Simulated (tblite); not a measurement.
# C3H6N2Si: geometry relaxation

- system: C3H6N2Si, SMILES [SiH3]c1c[nH]cn1
- method: GFN2-xTB geometry optimisation, gas phase (tblite 0.8.0)

It belongs to a series of runs on one base structure; here: constitutional isomer.

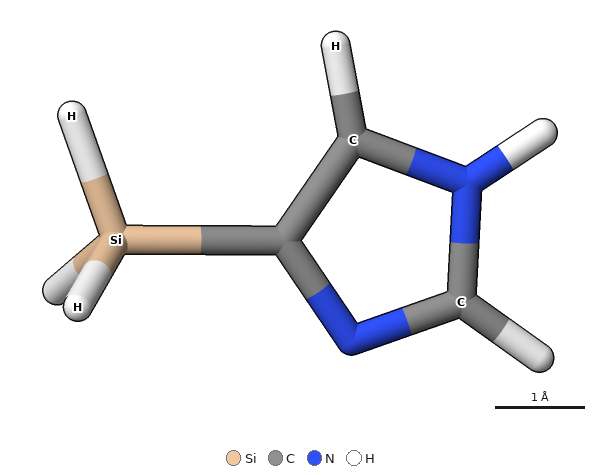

Figure 1. The starting structure (stick view, seen on its broad side). Bond lengths as drawn: C–C 1.38 Å, C–H 1.08 to 1.09 Å, C–N 1.31 to 1.38 Å, C–Si 1.89 Å, H–N 1.02 Å and H–Si 1.48 to 1.49 Å.

Input:
```
{"job": {"kind": "relax", "xc": "GFN2-xTB", "basis": "xTB"}, "charge": 0, "multiplicity": 1}
Si     2.127000     0.038100    -0.215600
C      0.235700    -0.011500    -0.185900
C     -0.524900     0.109500     0.959200
N     -1.826600     0.017200     0.504500
C     -1.787400    -0.175800    -0.832500
N     -0.556700    -0.194900    -1.289700
H      2.620900     1.168400    -1.054200
H      2.705900    -1.226400    -0.718400
H      2.657300     0.243600     1.161900
H     -0.301500     0.262700     2.005000
H     -2.664700     0.057500     1.077000
H     -2.683700    -0.288900    -1.437400
```

The first line tells a small driver script what to run in tblite; the rest is the geometry in Å.

Run on 1 CPU thread, shared host.

Command:
```bash
OMP_NUM_THREADS=1 python <driver script> task.json out
```

The program's output:
```
step      E/eV     max force
  0    -463.84648    1.163
  1    -463.88865    0.629
  2    -463.90783    0.357
  3    -463.91676    0.203
  4    -463.91880    0.160
  5    -463.92199    0.184
  6    -463.92378    0.147
  7    -463.92628    0.148
  8    -463.92839    0.109
  9    -463.92989    0.082
 10    -463.93053    0.068
 11    -463.93081    0.041
 12    -463.93102    0.047
 13    -463.93125    0.044
 14    -463.93146    0.039
 15    -463.93162    0.035
 16    -463.93176    0.041
 17    -463.93191    0.046
 18    -463.93208    0.044
 19    -463.93224    0.052
 20    -463.93240    0.043
 21    -463.93258    0.051
 22    -463.93283    0.058
 23    -463.93311    0.048
 24    -463.93332    0.031
 25    -463.93340    0.018
 26    -463.93342    0.012
 27    -463.93344    0.009
```

Trajectory as extended XYZ (Å, eV, eV/Å), 9 of the 28 frames kept, from step=0 to step=27:
```
12
Properties=species:S:1:pos:R:3:forces:R:3 step=0 energy=-463.84648
Si    2.1270    0.0381   -0.2156    0.1850   0.1480  -0.2130
C     0.2357   -0.0115   -0.1859    0.8510  -0.0040   0.4830
C    -0.5249    0.1095    0.9592   -0.7680  -0.0320  -0.8730
N    -1.8266    0.0172    0.5045   -0.0820  -0.0290   0.6320
C    -1.7874   -0.1758   -0.8325    0.3090   0.0040  -0.4760
N    -0.5567   -0.1949   -1.2897   -0.5470   0.1020   0.8090
H     2.6209    1.1684   -1.0542   -0.2070  -0.3340   0.2260
H     2.7059   -1.2264   -0.7184   -0.1780   0.1990   0.0550
H     2.6573    0.2436    1.1619   -0.2810  -0.0420  -0.2890
H    -0.3015    0.2627    2.0050    0.0290  -0.0590  -0.4480
H    -2.6647    0.0575    1.0770    0.2630  -0.0060  -0.1660
H    -2.6837   -0.2889   -1.4374    0.4270   0.0500   0.2590
12
Properties=species:S:1:pos:R:3:forces:R:3 step=3 energy=-463.91676
Si    2.1372    0.0430   -0.2240   -0.1170  -0.0610   0.0240
C     0.2567   -0.0128   -0.1656   -0.0080  -0.0010   0.0200
C    -0.5434    0.1117    0.9398   -0.0340   0.0140   0.0780
N    -1.8343    0.0119    0.5107    0.0610  -0.0120   0.0400
C    -1.7792   -0.1723   -0.8305    0.0820   0.0000  -0.0310
N    -0.5551   -0.1905   -1.2614    0.1820  -0.0060  -0.0900
H     2.6103    1.1539   -1.0453   -0.0340   0.0500  -0.0710
H     2.6959   -1.2168   -0.7168   -0.0580  -0.0220  -0.0480
H     2.6403    0.2416    1.1461   -0.1280   0.0040  -0.0300
H    -0.3021    0.2584    1.9719    0.0350   0.0120   0.0320
H    -2.6609    0.0581    1.0780   -0.1050   0.0150   0.1110
H    -2.6643   -0.2869   -1.4289    0.1240   0.0060  -0.0340
12
Properties=species:S:1:pos:R:3:forces:R:3 step=7 energy=-463.92628
Si    2.1265    0.0390   -0.2288    0.1000   0.0350  -0.0410
C     0.2584   -0.0124   -0.1542    0.0120   0.0170   0.0550
C    -0.5466    0.1133    0.9481    0.0410  -0.0170   0.0260
N    -1.8351    0.0084    0.5136    0.0520   0.0150  -0.0240
C    -1.7603   -0.1717   -0.8322   -0.0740  -0.0060   0.0610
N    -0.5352   -0.1895   -1.2590   -0.0570   0.0090   0.0980
H     2.5975    1.1549   -1.0541   -0.0560  -0.0280  -0.0170
H     2.6808   -1.2202   -0.7271   -0.0480  -0.0190  -0.0400
H     2.6114    0.2425    1.1415   -0.0410   0.0070   0.0440
H    -0.2947    0.2607    1.9771   -0.0140   0.0090   0.0490
H    -2.6652    0.0600    1.0868    0.0940  -0.0120  -0.1140
H    -2.6364   -0.2856   -1.4376   -0.0090  -0.0100  -0.0970
12
Properties=species:S:1:pos:R:3:forces:R:3 step=10 energy=-463.93053
Si    2.1284    0.0392   -0.2345    0.0260  -0.0110   0.0400
C     0.2620   -0.0104   -0.1435    0.0460  -0.0050  -0.0110
C    -0.5434    0.1125    0.9576    0.0240   0.0080   0.0180
N    -1.8294    0.0083    0.5144    0.0040   0.0080   0.0260
C    -1.7558   -0.1726   -0.8295    0.0000   0.0040   0.0050
N    -0.5289   -0.1882   -1.2491    0.0310   0.0000   0.0010
H     2.5841    1.1543   -1.0634   -0.0120   0.0090  -0.0370
H     2.6663   -1.2252   -0.7387   -0.0240   0.0040  -0.0220
H     2.5900    0.2440    1.1446    0.0190   0.0010   0.0100
H    -0.2922    0.2635    1.9886   -0.0600  -0.0100  -0.0310
H    -2.6597    0.0599    1.0808   -0.0370  -0.0050  -0.0050
H    -2.6202   -0.2859   -1.4534   -0.0190  -0.0020   0.0070
12
Properties=species:S:1:pos:R:3:forces:R:3 step=14 energy=-463.93146
Si    2.1334    0.0394   -0.2313   -0.0140   0.0140  -0.0160
C     0.2664   -0.0108   -0.1417   -0.0220   0.0030   0.0200
C    -0.5413    0.1130    0.9581   -0.0260   0.0000   0.0100
N    -1.8280    0.0093    0.5157   -0.0180  -0.0010  -0.0240
C    -1.7530   -0.1719   -0.8285    0.0040  -0.0020  -0.0140
N    -0.5251   -0.1883   -1.2472    0.0040  -0.0010   0.0020
H     2.5793    1.1540   -1.0703   -0.0080  -0.0200   0.0030
H     2.6601   -1.2258   -0.7448   -0.0040   0.0040  -0.0070
H     2.5918    0.2445    1.1484    0.0330   0.0000   0.0010
H    -0.3010    0.2629    1.9900   -0.0020   0.0020   0.0240
H    -2.6628    0.0590    1.0781    0.0340  -0.0020  -0.0200
H    -2.6186   -0.2860   -1.4526    0.0200   0.0030   0.0210
12
Properties=species:S:1:pos:R:3:forces:R:3 step=17 energy=-463.93191
Si    2.1337    0.0406   -0.2305   -0.0130  -0.0130   0.0140
C     0.2669   -0.0106   -0.1374    0.0080   0.0070   0.0180
C    -0.5434    0.1135    0.9606    0.0030   0.0010   0.0180
N    -1.8281    0.0097    0.5134    0.0130   0.0010   0.0040
C    -1.7490   -0.1717   -0.8296   -0.0040  -0.0030   0.0000
N    -0.5207   -0.1885   -1.2457    0.0130   0.0040   0.0190
H     2.5746    1.1516   -1.0752    0.0010  -0.0020   0.0030
H     2.6547   -1.2256   -0.7502   -0.0030   0.0150   0.0070
H     2.5964    0.2448    1.1501    0.0240  -0.0040  -0.0390
H    -0.3070    0.2629    1.9942   -0.0030  -0.0010  -0.0050
H    -2.6623    0.0583    1.0748   -0.0160   0.0000  -0.0020
H    -2.6146   -0.2857   -1.4506   -0.0220  -0.0050  -0.0370
12
Properties=species:S:1:pos:R:3:forces:R:3 step=20 energy=-463.93240
Si    2.1324    0.0407   -0.2285    0.0170   0.0000  -0.0110
C     0.2674   -0.0093   -0.1302    0.0020  -0.0020  -0.0090
C    -0.5462    0.1141    0.9647    0.0010   0.0010  -0.0060
N    -1.8282    0.0101    0.5113   -0.0210  -0.0040   0.0220
C    -1.7462   -0.1721   -0.8314   -0.0020   0.0010   0.0110
N    -0.5155   -0.1880   -1.2416   -0.0140   0.0030  -0.0030
H     2.5704    1.1481   -1.0788    0.0000   0.0120   0.0030
H     2.6496   -1.2229   -0.7541    0.0040  -0.0150   0.0030
H     2.6085    0.2444    1.1459    0.0220   0.0000  -0.0100
H    -0.3140    0.2627    1.9989   -0.0020   0.0040   0.0120
H    -2.6634    0.0575    1.0702   -0.0420   0.0020   0.0100
H    -2.6135   -0.2861   -1.4524    0.0340  -0.0020  -0.0210
12
Properties=species:S:1:pos:R:3:forces:R:3 step=24 energy=-463.93332
Si    2.1336    0.0406   -0.2284   -0.0040   0.0040  -0.0150
C     0.2683   -0.0067   -0.1164   -0.0150   0.0000   0.0110
C    -0.5529    0.1154    0.9736   -0.0210  -0.0030   0.0040
N    -1.8337    0.0093    0.5126   -0.0040  -0.0040  -0.0120
C    -1.7411   -0.1722   -0.8304   -0.0060   0.0040   0.0090
N    -0.5081   -0.1860   -1.2326   -0.0080   0.0020   0.0090
H     2.5611    1.1455   -1.0862    0.0020   0.0230  -0.0050
H     2.6398   -1.2232   -0.7620    0.0080  -0.0300  -0.0020
H     2.6385    0.2439    1.1342    0.0080   0.0030   0.0160
H    -0.3285    0.2636    2.0104   -0.0030   0.0010  -0.0150
H    -2.6763    0.0565    1.0631    0.0280   0.0000  -0.0100
H    -2.5993   -0.2874   -1.4639    0.0150   0.0010   0.0110
12
Properties=species:S:1:pos:R:3:forces:R:3 step=27 energy=-463.93344
Si    2.1336    0.0406   -0.2293    0.0040  -0.0020  -0.0020
C     0.2677   -0.0065   -0.1150    0.0050   0.0000   0.0010
C    -0.5543    0.1153    0.9742    0.0030  -0.0020  -0.0010
N    -1.8343    0.0090    0.5123    0.0010   0.0000   0.0000
C    -1.7411   -0.1720   -0.8300    0.0020   0.0000  -0.0060
N    -0.5080   -0.1857   -1.2315    0.0060   0.0010  -0.0010
H     2.5606    1.1472   -1.0868   -0.0030   0.0070   0.0030
H     2.6396   -1.2253   -0.7623   -0.0030  -0.0040   0.0050
H     2.6409    0.2440    1.1339   -0.0010  -0.0010  -0.0070
H    -0.3296    0.2638    2.0104   -0.0050   0.0020   0.0020
H    -2.6762    0.0565    1.0625   -0.0020   0.0000   0.0050
H    -2.5976   -0.2875   -1.4645   -0.0090  -0.0010  -0.0010
```

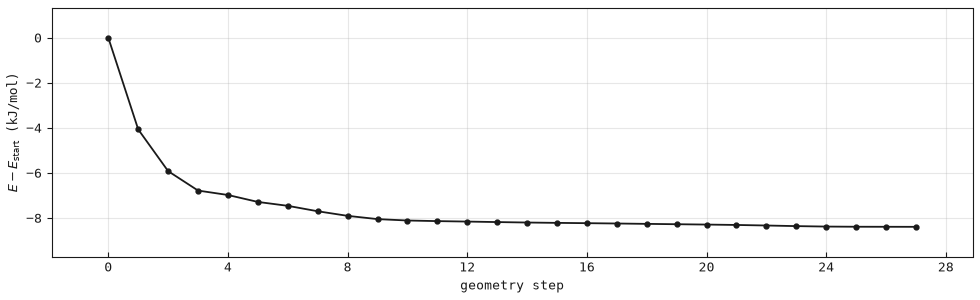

Figure 2. Progress of the relaxation, step by step (steps are counted from 0).

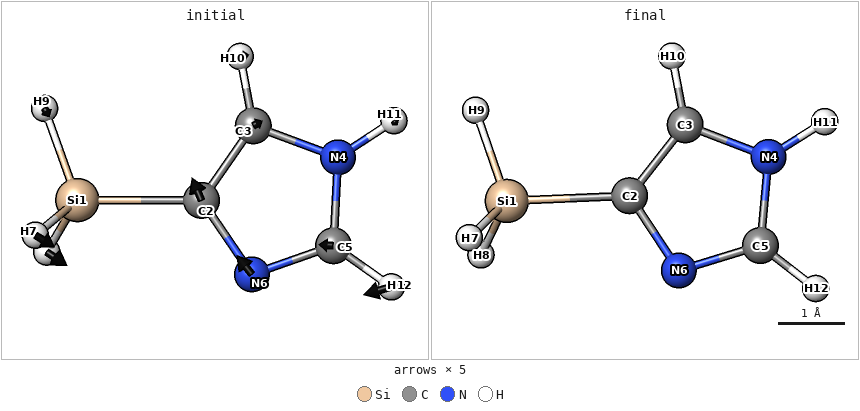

Figure 3. Before (left) and after (right) the relaxation, at one scale (ball-and-stick view, seen on its broad side). The black arrows give the displacements, magnified 5 times. H12 moves most after the best rigid fit: 0.090 Å. Largest moves by element: H 0.090 Å, C 0.078 Å, N 0.076 Å, Si 0.015 Å. Distances before and after: Si1–H7 1.492 → 1.464 Å, Si1–C2 1.892 → 1.870 Å, Si1–H9 1.490 → 1.469 Å, C3–N4 1.382 → 1.365 Å. Among the angles that change: Si1–C2–C3 124.2° → 130.2°, C2–C3–H10 134.6° → 131.0°, Si1–C2–N6 124.6° → 121.2°. The energy falls by 8.39 kJ/mol in 27 geometry steps. The largest force component goes from 0.87 to 0.009 eV/Å. (Atoms are counted from 1 in the order of the input.)

Summary:

```tsv
quantity	value
outcome	converged
total energy	−463.9334 eV
peak memory	0.18 GiB
```

Cost: the GFN2-xTB geometry optimisation behind this (12 atoms in its input) needed 0.15 s (wall time) on one thread of Intel Xeon at 2.7 GHz. The machine was shared, so the time is rough.
